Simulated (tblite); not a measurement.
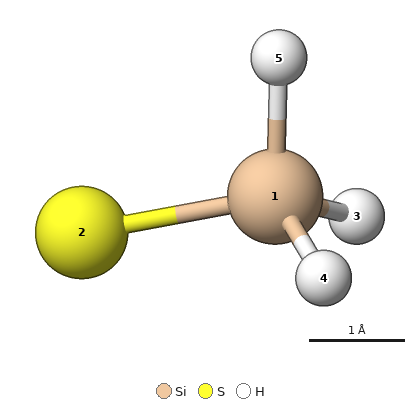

**Figure 1.** The starting structure (ball-and-stick view, seen at a tilt; atoms are numbered from 1 in the order of the input). Bond lengths as drawn: H–Si 1.49 to 1.52 Å and S–Si 2.11 Å.

**Geometry relaxation, with input and output: SiH3S (charge +1)**

The run: geometry relaxation of SiH3S, charge +1, multiplicity 3. Method and program: GFN2-xTB geometry optimisation, gas phase (tblite 0.8.0).

### Log
```
step      E/eV     max force
  0    -162.44262    1.490
  1    -162.48386    1.011
  2    -162.52290    0.330
  3    -162.52721    0.318
  4    -162.55359    0.351
  5    -162.55773    0.237
  6    -162.55982    0.067
  7    -162.55999    0.053
  8    -162.56017    0.044
  9    -162.56047    0.065
 10    -162.56089    0.082
 11    -162.56131    0.071
 12    -162.56164    0.066
 13    -162.56188    0.053
 14    -162.56202    0.039
 15    -162.56206    0.014
 16    -162.56207    0.005
```

### Trajectory as extended XYZ (Å, eV, eV/Å), 17 frames, from step=0 to step=16
```
5
Properties=species:S:1:pos:R:3:forces:R:3 step=0 energy=-162.44262
Si   -0.1126   -0.0027   -0.0524   -1.4660   0.1870   0.1930
S     1.9899    0.0983    0.1176    0.3110   0.0350  -0.0200
H    -0.5417   -1.0241   -1.0440    0.3120   0.1710   0.1460
H    -0.7124    1.3458   -0.4215    0.5050  -0.5610   0.1700
H    -0.5867   -0.4063    1.3310    0.3390   0.1680  -0.4890
5
Properties=species:S:1:pos:R:3:forces:R:3 step=1 energy=-162.48386
Si   -0.1335    0.0000   -0.0496   -0.9920   0.1160   0.1600
S     1.9944    0.0988    0.1173    0.0380   0.0210  -0.0440
H    -0.5373   -1.0216   -1.0419    0.2800   0.1030   0.0820
H    -0.7052    1.3378   -0.4191    0.4060  -0.3560   0.1160
H    -0.5818   -0.4039    1.3240    0.2680   0.1170  -0.3140
5
Properties=species:S:1:pos:R:3:forces:R:3 step=2 energy=-162.52290
Si   -0.1795    0.0054   -0.0423   -0.1090  -0.1570  -0.0150
S     1.9965    0.0997    0.1154   -0.3210   0.0030  -0.0750
H    -0.5245   -1.0169   -1.0381    0.2030  -0.0360  -0.0460
H    -0.6865    1.3213   -0.4137    0.1440   0.2220  -0.0430
H    -0.5695   -0.3985    1.3094    0.0830  -0.0310   0.1780
5
Properties=species:S:1:pos:R:3:forces:R:3 step=3 energy=-162.52721
Si   -0.1851    0.0035   -0.0419   -0.0710  -0.1090  -0.0100
S     1.9923    0.0999    0.1141   -0.3100   0.0030  -0.0730
H    -0.5205   -1.0170   -1.0384    0.1810  -0.0680  -0.0750
H    -0.6829    1.3231   -0.4139    0.1360   0.2120  -0.0400
H    -0.5673   -0.3985    1.3108    0.0660  -0.0390   0.1990
5
Properties=species:S:1:pos:R:3:forces:R:3 step=4 energy=-162.55359
Si   -0.2345   -0.0131   -0.0388    0.0690   0.3230   0.0890
S     1.9426    0.1012    0.1004   -0.0970   0.0120  -0.0500
H    -0.4795   -1.0236   -1.0471    0.0000  -0.2520  -0.2450
H    -0.6457    1.3475   -0.4170    0.0790  -0.0350   0.0240
H    -0.5464   -0.4009    1.3332   -0.0530  -0.0470   0.1820
5
Properties=species:S:1:pos:R:3:forces:R:3 step=5 energy=-162.55773
Si   -0.2445   -0.0124   -0.0368    0.0570   0.2230   0.0570
S     1.9298    0.1017    0.0965   -0.0250   0.0140  -0.0430
H    -0.4701   -1.0287   -1.0526   -0.0090  -0.1650  -0.1550
H    -0.6362    1.3526   -0.4173    0.0440  -0.0400   0.0240
H    -0.5424   -0.4021    1.3409   -0.0670  -0.0320   0.1170
5
Properties=species:S:1:pos:R:3:forces:R:3 step=6 energy=-162.55982
Si   -0.2483   -0.0086   -0.0349    0.0130   0.0220   0.0160
S     1.9224    0.1022    0.0935    0.0320   0.0140  -0.0370
H    -0.4652   -1.0343   -1.0582    0.0040  -0.0290  -0.0180
H    -0.6305    1.3552   -0.4172    0.0120   0.0000   0.0120
H    -0.5418   -0.4035    1.3475   -0.0610  -0.0080   0.0260
5
Properties=species:S:1:pos:R:3:forces:R:3 step=7 energy=-162.55999
Si   -0.2467   -0.0076   -0.0346   -0.0030  -0.0160   0.0130
S     1.9235    0.1025    0.0930    0.0300   0.0140  -0.0360
H    -0.4659   -1.0351   -1.0587    0.0120  -0.0040   0.0060
H    -0.6310    1.3549   -0.4170    0.0120   0.0080   0.0100
H    -0.5434   -0.4037    1.3480   -0.0520  -0.0020   0.0070
5
Properties=species:S:1:pos:R:3:forces:R:3 step=8 energy=-162.56017
Si   -0.2453   -0.0072   -0.0341   -0.0140  -0.0400   0.0100
S     1.9252    0.1030    0.0918    0.0210   0.0130  -0.0350
H    -0.4663   -1.0358   -1.0590    0.0200   0.0160   0.0250
H    -0.6312    1.3549   -0.4166    0.0150   0.0080   0.0090
H    -0.5459   -0.4039    1.3486   -0.0420   0.0030  -0.0100
5
Properties=species:S:1:pos:R:3:forces:R:3 step=9 energy=-162.56047
Si   -0.2443   -0.0072   -0.0328   -0.0180  -0.0560   0.0070
S     1.9277    0.1041    0.0887    0.0000   0.0100  -0.0320
H    -0.4657   -1.0369   -1.0591    0.0260   0.0370   0.0460
H    -0.6304    1.3553   -0.4156    0.0190   0.0000   0.0110
H    -0.5508   -0.4043    1.3497   -0.0290   0.0090  -0.0310
5
Properties=species:S:1:pos:R:3:forces:R:3 step=10 energy=-162.56089
Si   -0.2445   -0.0084   -0.0305   -0.0060  -0.0530   0.0020
S     1.9306    0.1063    0.0828   -0.0320   0.0060  -0.0260
H    -0.4633   -1.0382   -1.0588    0.0290   0.0500   0.0580
H    -0.6276    1.3559   -0.4139    0.0230  -0.0160   0.0140
H    -0.5586   -0.4046    1.3511   -0.0130   0.0140  -0.0480
5
Properties=species:S:1:pos:R:3:forces:R:3 step=11 energy=-162.56131
Si   -0.2460   -0.0105   -0.0278    0.0180  -0.0250   0.0000
S     1.9323    0.1087    0.0756   -0.0590   0.0010  -0.0190
H    -0.4593   -1.0390   -1.0577    0.0220   0.0430   0.0520
H    -0.6233    1.3565   -0.4117    0.0220  -0.0320   0.0160
H    -0.5671   -0.4048    1.3523   -0.0030   0.0130  -0.0490
5
Properties=species:S:1:pos:R:3:forces:R:3 step=12 energy=-162.56164
Si   -0.2477   -0.0126   -0.0255    0.0380   0.0110   0.0000
S     1.9320    0.1107    0.0693   -0.0650  -0.0010  -0.0110
H    -0.4553   -1.0389   -1.0560    0.0110   0.0200   0.0290
H    -0.6189    1.3565   -0.4096    0.0170  -0.0370   0.0150
H    -0.5736   -0.4048    1.3526   -0.0010   0.0070  -0.0330
5
Properties=species:S:1:pos:R:3:forces:R:3 step=13 energy=-162.56188
Si   -0.2482   -0.0139   -0.0241    0.0420   0.0320   0.0030
S     1.9304    0.1120    0.0650   -0.0490  -0.0020  -0.0050
H    -0.4523   -1.0385   -1.0544    0.0010  -0.0040   0.0040
H    -0.6156    1.3559   -0.4080    0.0090  -0.0270   0.0110
H    -0.5777   -0.4046    1.3522   -0.0030   0.0010  -0.0130
5
Properties=species:S:1:pos:R:3:forces:R:3 step=14 energy=-162.56202
Si   -0.2473   -0.0141   -0.0233    0.0260   0.0280   0.0050
S     1.9285    0.1126    0.0627   -0.0200  -0.0010  -0.0020
H    -0.4508   -1.0381   -1.0532   -0.0040  -0.0150  -0.0070
H    -0.6139    1.3550   -0.4069    0.0010  -0.0090   0.0050
H    -0.5800   -0.4044    1.3515   -0.0040  -0.0030  -0.0010
5
Properties=species:S:1:pos:R:3:forces:R:3 step=15 energy=-162.56206
Si   -0.2459   -0.0137   -0.0231    0.0070   0.0120   0.0020
S     1.9278    0.1128    0.0620   -0.0020  -0.0010   0.0000
H    -0.4508   -1.0382   -1.0528   -0.0020  -0.0110  -0.0040
H    -0.6136    1.3545   -0.4064   -0.0010   0.0020   0.0020
H    -0.5810   -0.4044    1.3511   -0.0020  -0.0030   0.0000
5
Properties=species:S:1:pos:R:3:forces:R:3 step=16 energy=-162.56207
Si   -0.2452   -0.0134   -0.0230    0.0000   0.0030   0.0000
S     1.9279    0.1128    0.0620    0.0010   0.0000   0.0000
H    -0.4510   -1.0383   -1.0528    0.0000  -0.0050   0.0010
H    -0.6139    1.3544   -0.4064   -0.0010   0.0040   0.0010
H    -0.5812   -0.4045    1.3510    0.0000  -0.0020  -0.0020
```

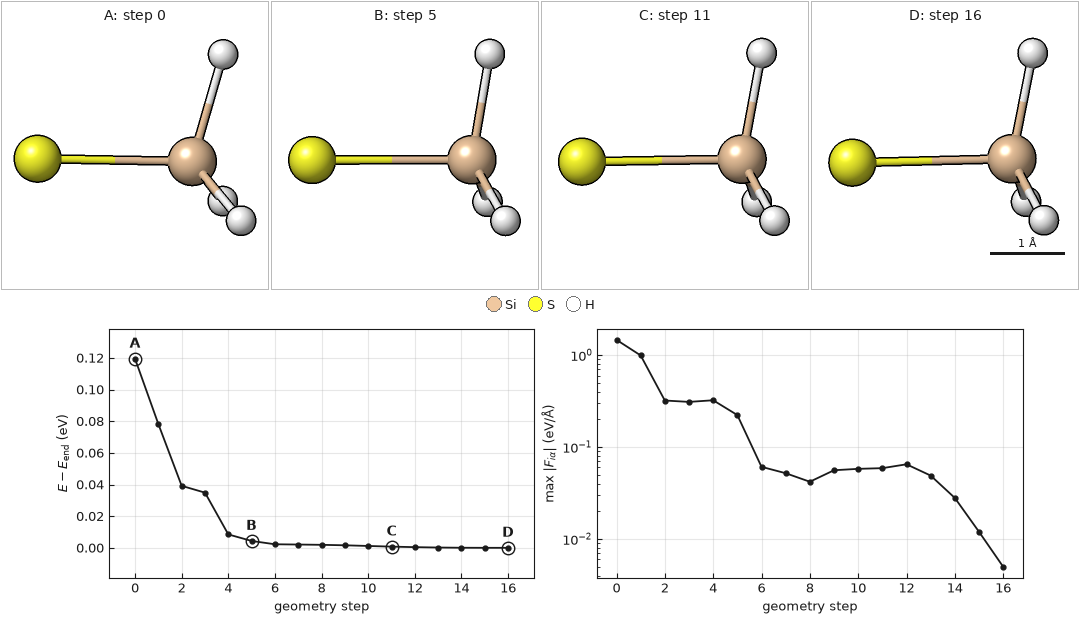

**Figure 2.** Frames of the relaxation (ball-and-stick view, seen at a tilt) above the curves, on which the letters mark them (steps are counted from 0).

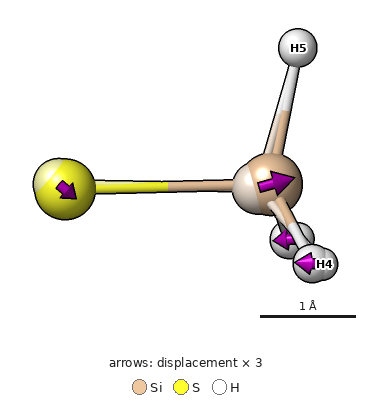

**Figure 3.** Start (faint) and end (solid) with the displacements as pink arrows, magnified 3 times (ball-and-stick view, seen at a tilt). The two geometries are laid on each other by the best rigid fit. Si1 moves most after the best rigid fit: 0.14 Å. By element the largest moves are Si 0.14 Å, H 0.10 Å, S 0.08 Å. Distances before and after: Si1–S2 2.112 → 2.178 Å, Si1–H4 1.521 → 1.468 Å, Si1–H3 1.487 → 1.467 Å. Among the angles that change: S2–Si1–H3 112.0° → 102.0°, H3–Si1–H5 109.6° → 116.0°, H3–Si1–H4 109.5° → 115.6°. After 16 geometry steps the energy has fallen by 0.119 eV. The largest force component goes from 1.5 to 0.005 eV/Å. (Atoms are counted from 1 in the order of the input.)

This output came from the following input.

### Input
```
{"job": {"kind": "relax", "xc": "GFN2-xTB", "basis": "xTB"}, "charge": 1, "multiplicity": 3}
Si    -0.112600    -0.002700    -0.052400
S      1.989900     0.098300     0.117600
H     -0.541700    -1.024100    -1.044000
H     -0.712400     1.345800    -0.421500
H     -0.586700    -0.406300     1.331000
```

The first line tells a small driver script what to run in tblite; the rest is the geometry in Å.

Command:
```bash
OMP_NUM_THREADS=1 python <driver script> task.json out
```

### Key numbers

- outcome: converged
- total energy: −162.5621 eV
- hardware: 1 CPU thread, shared host
- peak memory: 0.32 GiB

Cost: the GFN2-xTB geometry optimisation behind this (5 atoms in its input) took 0.04 s of wall time on one thread of Intel Xeon Platinum 8488C. The machine was shared with other jobs, which can slow a run.
